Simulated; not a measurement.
# Converging the field response of a AgBr (001) film, part 3 of 3

Aim: a convergence study of the equivalent conductor thickness of a AgBr (001) film, with the cost of each setting.

Plane-wave DFT, PBE, built-in PAW (the session's first sound run).

So far, equivalent conductor thickness p/(ε₀AE) (Å): step 2 (run, setting first choice, PBE) 12.1; step 17 (run, box 29.5 Å (run 6), PBE) 12.1; step 18 (single point, box 29.5 Å (run 7), PBE) 12.1; step 19 (LDA) 12.3; step 20 (r2SCAN) 11.8.

## (21) Run, box 29.5 Å (run 7)

This step: plane-wave DFT, PBE, norm-conserving.

input.yaml reads:

```yaml
crystal:
  lattice:
    - [4.08000613, 0.0, 0.0]
    - [0.0, 4.08000613, 0.0]
    - [0.0, 0.0, 29.54]
  atoms:
    - { symbol: Ag, position: [0.5, 0.5, 0.3046716317] }
    - { symbol: Br, position: [0.0, 0.0, 0.3046716317] }
    - { symbol: Ag, position: [0.0, 0.0, 0.4023358158] }
    - { symbol: Br, position: [0.5, 0.5, 0.4023358158] }
    - { symbol: Ag, position: [0.5, 0.5, 0.5] }
    - { symbol: Br, position: [0.0, 0.0, 0.5] }
    - { symbol: Ag, position: [0.0, 0.0, 0.5976641842] }
    - { symbol: Br, position: [0.5, 0.5, 0.5976641842] }
    - { symbol: Ag, position: [0.5, 0.5, 0.6953283683] }
    - { symbol: Br, position: [0.0, 0.0, 0.6953283683] }
kpoints:
  mp_grid: { grid: [6, 6, 1] }
hamiltonian:
  xc: pbe
  pseudopotentials: { kind: nc }
scf:
  occupations: { method: fixed }
  convergence: { dr2_threshold: 1.0e-10 }
efield:
  axis: 3
  dipole_correction: true
  ramp_position: 0.97
  ramp_width: 0.06
  amplitude: 0.1
output:
  write_potential: true
  write_density: true
  volumetric_format: npy
```

Started as:

```bash
$ dft run input.yaml --threads 4 --pin off --max-ram 6144MiB --backend cpu --events-out ev --progress --plain --runs-dir out
```

Numbers of over 12 decimals in the logs are rounded to 6 here.

Output:

```text
[...]
Crystal: 10 atoms, lattice volume = 491.736 Å³
Basis set: ecut = 960 eV, 33305 PW (Γ)
Bands: 78, of which v1, the nominal top of the filled ones, is band 65 counted from 1 (64 counted from 0)
Symmetry: 8 space group operations
k-points: 10 of 36
[...]
k-point 0: bands = [... 61 lower, -0.4769, -0.4769, -0.3247, -0.2835, 2.0311, 2.5485, 3.2006, 3.7533, ... 9 higher]
  k-point 1: bands = [... 61 lower, 0.0654, 0.1483, 0.3729, 0.3973, 2.9261, 3.2235, 3.7976, 4.1767, ... 9 higher]
  k-point 2: bands = [... 61 lower, 0.8221, 0.8857, 0.9283, 1.0063, 4.3883, 4.6085, 4.7802, 5.2185, ... 9 higher]
  k-point 9: bands = [... 61 lower, -0.7511, -0.4450, -0.3059, -0.1700, 2.8086, 3.1694, 3.4432, 4.2589, ... 9 higher]
[key lines of the parts left out:]
SCF converged after 12 iterations
Free energy (F): -23742.453116 eV
Fermi energy:    1.353000 eV
Dipole field:    D = 0.041064 V/Å  (p = 0.111592 e·Å, saw-weighted, corrected)
```

It took 31 s on 4 threads of Intel Xeon Platinum 8488C (Sapphire Rapids), shared host; peak memory 3.1 GiB.

The dipole corresponds to a conductor 12.130 Å thick, +0.00 % from the first choice, at 3.3 times its CPU time.

## (22) Run, box 29.5 Å (run 8)

This step: plane-wave DFT, PBE, JTH PAW.

input.yaml: that of step 21 with these lines changed.

```diff
@@ -20,3 +20,3 @@
   xc: pbe
-  pseudopotentials: { kind: nc }
+  pseudopotentials: { kind: paw, source: jth }
 scf:
```

Output:

```text
[...]
k-point 0: bands = [... 41 lower, -1.1854, -1.1854, -1.0376, -0.9967, 1.3095, 1.8265, 2.4792, 3.0338, ... 6 higher]
  k-point 1: bands = [... 41 lower, -0.6456, -0.5617, -0.3388, -0.3143, 2.2053, 2.5021, 3.0768, 3.4573, ... 6 higher]
  k-point 2: bands = [... 41 lower, 0.1096, 0.1733, 0.2164, 0.2952, 3.6656, 3.8878, 4.0611, 4.5010, ... 6 higher]
  k-point 9: bands = [... 41 lower, -1.4662, -1.1590, -1.0196, -0.8838, 2.0845, 2.4451, 2.7218, 3.5381, ... 6 higher]
[key lines of the parts left out:]
SCF converged after 12 iterations
Free energy (F): -38079.819198 eV
Fermi energy:    0.641354 eV
Dipole field:    D = 0.041013 V/Å  (p = 0.111454 e·Å, saw-weighted, corrected)
```

Run time: 39 s. Hardware: 4 threads; peak memory 4.7 GiB.

The dipole corresponds to a conductor 12.115 Å thick, -0.12 % from the first choice, at 4.2 times its CPU time.

## (23) Comparing the runs

Times are for 4 threads of Intel Xeon Platinum 8488C (Sapphire Rapids), shared host. The series side by side:

```csv
no.,setting,equivalent conductor thickness p/(ε₀AE) (Å),time,memory (GiB)
1,first choice,12.13,13 s,1.2
2,cutoff 250 eV,12.07,4.2 s,0.75
3,cutoff 330 eV,12.13,6.5 s,0.94
4,cutoff 600 eV,12.13,15 s,1.9
5,mesh 1x1,13.12,1.4 s,0.52
6,mesh 2x2,12.38,2.3 s,0.85
7,mesh 3x3,12.17,3.5 s,0.84
8,mesh 12x12,12.13,27 s,1.8
9,vacuum 10 Å,12.12,6.8 s,0.97
10,vacuum 14 Å,12.13,7.8 s,1.1
11,vacuum 26 Å,12.13,12 s,1.5
12,field 0.005 V/Å,12.13,8.7 s,1.2
13,field 0.03 V/Å,12.13,8.8 s,1.2
14,field 0.3 V/Å,12.14,9.2 s,1.2
15,SCF threshold 1e-04 eV,12.14,7.5 s,1.2
16,SCF threshold 1e-06 eV,12.12,8 s,1.2
17,SCF threshold 1e-08 eV,12.13,8.1 s,1.2
18,"LDA, built-in PAW (420 eV)",12.26,8.8 s,1.2
19,"r2SCAN, built-in PAW (500 eV)",11.79,18 s,2.1
20,"PBE, norm-conserving (960 eV)",12.13,31 s,3.1
21,"PBE, JTH PAW (1380 eV)",12.12,39 s,4.7
```

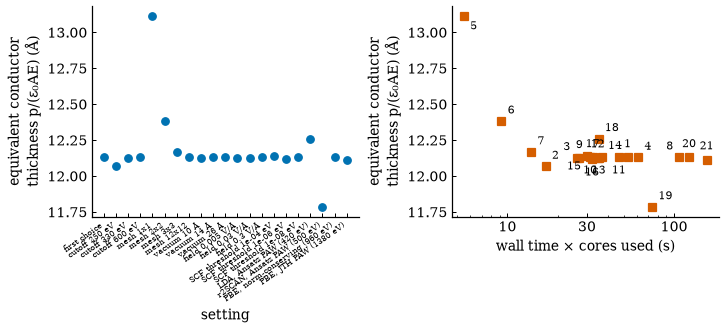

The series as plots; the last panel sets the first result against cost, with the runs numbered as in the table.

## (24) Outcome

```json
{
  "equivalent conductor thickness, first choice": "12.13 Å",
  "equivalent conductor thickness, cutoff 600 eV": "12.13 Å",
  "equivalent conductor thickness, mesh 1x1": "13.12 Å",
  "equivalent conductor thickness, mesh 2x2": "12.38 Å",
  "equivalent conductor thickness, vacuum 26 Å": "12.13 Å",
  "equivalent conductor thickness, LDA, built-in PAW (420 eV)": "12.26 Å",
  "equivalent conductor thickness, r2SCAN, built-in PAW (500 eV)": "11.79 Å"
}
```

**Reading.** The first choice gives 12.13 Å. Numerical settings off by more than 1 % against it: mesh 1x1 (+8.1 %) and mesh 2x2 (+2.1 %). The cheapest single change that stays within 0.5 % is mesh 3x3, at 35 % of the CPU time. Functionals and files move it by +1.1 % (LDA, built-in PAW (420 eV)), -2.8 % (r2SCAN, built-in PAW (500 eV)), under 0.1 % (PBE, norm-conserving (960 eV)) and -0.1 % (PBE, JTH PAW (1380 eV)). The film is symmetric and its atoms are held, so the dipole is the electronic response to the field alone. Times of a few seconds on a shared host rank the settings only roughly. In 1 run of the series (vacuum 10 Å) the program warns that electrons reach the sawtooth's ramp, which makes dipole and work function less sure.

[Logs are printed without paths, hosts, clocks, repeated set-up lines and the standing remarks that a program may print on its own settings, such as how far it seeks lower states.]

[Hosts, paths, dates, database ids (printed as entryN), source tags and the programs' standing remarks are cut or masked in the printed files.]

[Maps of the electrostatic potential energy from the program leave out the sawtooth potential of an applied field or a dipole correction, so their vacuum need not be flat; planar profiles and work functions include it.]
